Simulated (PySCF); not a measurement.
# NMR shielding calculation, with input and output: C3H7Al

C3H7Al, SMILES C=[CH][AlH][CH3], computed with GIAO CAM-B3LYP/pcSseg-1 NMR shielding, non-relativistic, gas phase (PySCF 2.14.0).

The geometry comes from this level: GFN2-xTB. It belongs to a series of runs on one base structure; here: CAM-B3LYP/pcSseg-1; guess vsap; conv 1e-08. Figures and captions count atoms from 1; the log counts them from 0 in places.

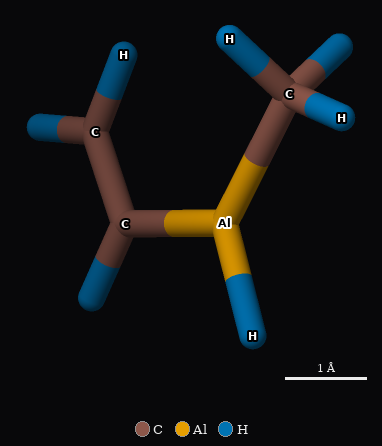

*The structure as given in the input (stick view, seen at a tilt). Sticks mark near contacts.*

Bond lengths as drawn: Al–C 1.98 to 1.99 Å, Al–H 1.55 Å, C–C 1.33 Å and C–H 1.08 to 1.10 Å.

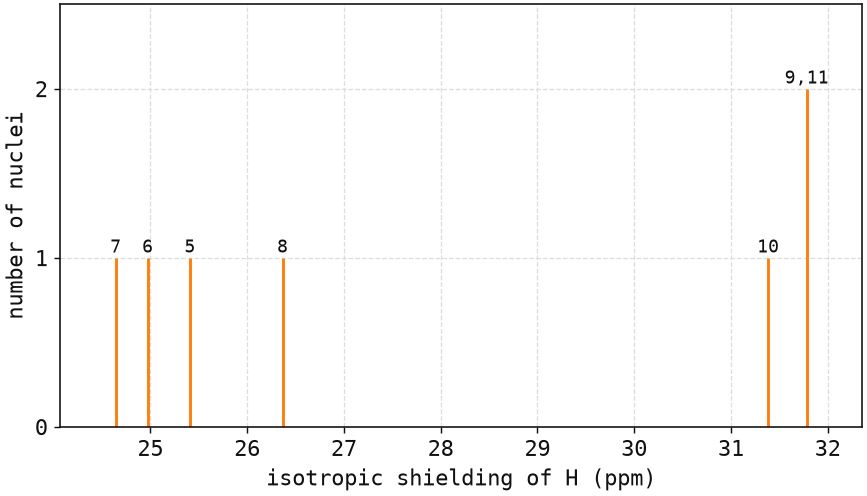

*Isotropic shieldings of the hydrogen nuclei in this fixed geometry, labelled by atom number; shielding grows to the right, so chemical shift grows to the left.*

The least shielded is H7 (24.6 ppm), the most shielded H11 (31.8 ppm).

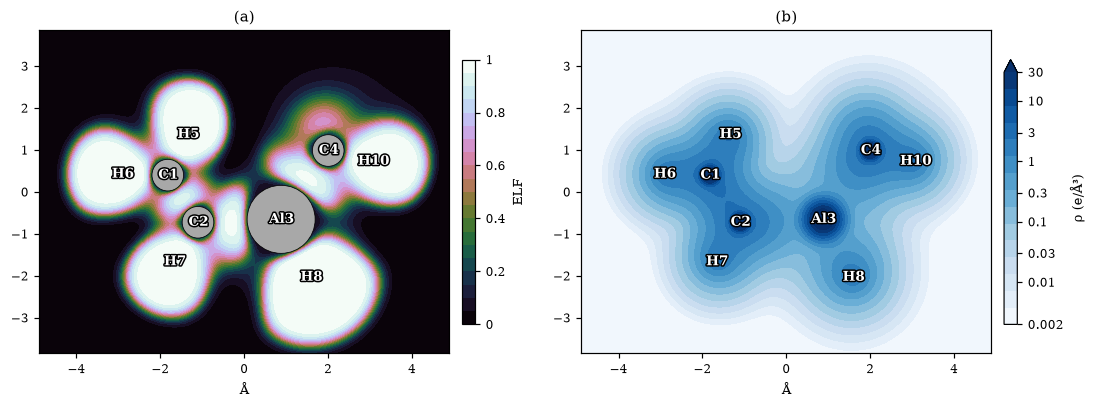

*(a) ELF; (b) total electron density on the plane of atoms Al3, C4 and H10. Grey discs, where drawn, cover atomic cores.*

C–C (1.33 Å): ρ at the midpoint is about 2.3 e/Å³; the ELF peaks at about 0.95 between the atoms; a double or triple bond. Al–H (1.55 Å): ρ is about 0.58 e/Å³ halfway; the ELF climbs to about 1 towards the hydrogen.

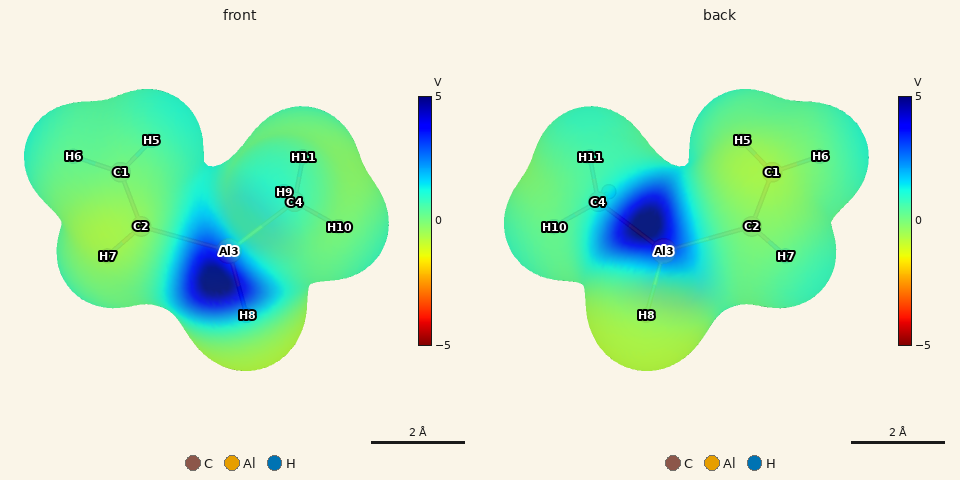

*The electrostatic potential painted on the density surface at 0.004 e/bohr³, seen at a tilt and from behind; the colour scale runs from red (negative) to blue (positive).*

The input that produced these results follows, with the program's output.

**Input**
```
{"job": {"kind": "nmr", "xc": "CAM-B3LYP", "basis": "pcSseg-1", "pop": false, "scf": {"guess": "vsap", "conv": 1e-08}}, "charge": 0, "multiplicity": 1}
C      1.985107    -0.081512     0.503344
C      1.256351    -0.986288    -0.153620
Al    -0.665865    -0.662831    -0.520151
C     -1.711908     0.945498     0.001312
H      1.545180     0.845341     0.849680
H      3.037070    -0.204007     0.732341
H      1.773781    -1.896917    -0.468754
H     -1.393479    -1.797284    -1.291544
H     -1.323438     1.874040    -0.433604
H     -2.753906     0.857643    -0.330096
H     -1.743468     1.108986     1.085129
```

The first line tells a small driver script what to run in PySCF; the rest is the geometry in Å.

Launched with:
```bash
OMP_NUM_THREADS=1 python <driver script> task.json out
```

**The program's output**
```
final grid: 83120 points
cycle   1  E = -360.0146581386  dE = -1.066e-01  |g| = 1.656e+00  |ddm| = 3.041e+00
cycle   2  E = -360.0832566756  dE = -6.860e-02  |g| = 1.823e+00  |ddm| = 2.602e+00
cycle   3  E = -360.8321547945  dE = -7.489e-01  |g| = 1.587e-01  |ddm| = 1.027e+00
cycle   4  E = -360.8361037230  dE = -3.949e-03  |g| = 1.058e-01  |ddm| = 1.742e-01
cycle   5  E = -360.8388760425  dE = -2.772e-03  |g| = 1.399e-02  |ddm| = 7.303e-02
cycle   6  E = -360.8389229170  dE = -4.687e-05  |g| = 5.770e-03  |ddm| = 1.743e-02
cycle   7  E = -360.8389325093  dE = -9.592e-06  |g| = 8.590e-04  |ddm| = 6.390e-03
cycle   8  E = -360.8389327819  dE = -2.726e-07  |g| = 2.504e-04  |ddm| = 1.229e-03
cycle   9  E = -360.8389328091  dE = -2.722e-08  |g| = 5.831e-05  |ddm| = 5.239e-04
cycle  10  E = -360.8389328106  dE = -1.548e-09  |g| = 1.307e-05  |ddm| = 1.157e-04
converged SCF energy = -360.8389328106

GIAO shielding tensors (ppm)
atom      isotropic    diamagn.    paramagn.     s11        s22        s33       span
  0 C       31.034     254.119    -223.085   -102.929     35.819    160.211    263.140
  1 C       25.299     257.583    -232.283   -106.782      5.958    176.723    283.505
  2 Al     279.725     796.602    -516.877    203.021    284.836    351.319    148.298
  3 C      194.621     250.491     -55.870    185.729    195.078    203.055     17.326
  4 H       25.409      33.279      -7.870     22.440     24.506     29.282      6.842
  5 H       24.972      28.823      -3.852     22.353     24.566     27.995      5.642
  6 H       24.642      30.081      -5.439     21.387     25.722     26.816      5.429
  7 H       26.366      29.462      -3.096     23.676     24.590     30.832      7.156
  8 H       31.782      30.746       1.036     27.509     29.057     38.782     11.274
  9 H       31.384      29.182       2.202     27.502     28.149     38.501     10.999
 10 H       31.782      30.751       1.031     27.508     29.057     38.782     11.274
```

**Key numbers**

- outcome: converged
- total energy: −360.838933 hartree
- HOMO: −9.25 eV
- LUMO: −0.41 eV
- dipole moment: 0.88 D
- isotropic shielding, C: 25.3 to 194.6 ppm
- isotropic shielding, Al: 279.7 ppm
- isotropic shielding, H: 24.6 to 31.8 ppm
- hardware: 1 CPU thread, shared host
- wall time: 6.3 s
- peak memory: 0.65 GiB

**Remarks**

Settings noted for this run: CAM-B3LYP/pcSseg-1; guess vsap; conv 1e-08.

Hardware used: one thread of AMD EPYC 9R45. The machine was shared with other jobs.
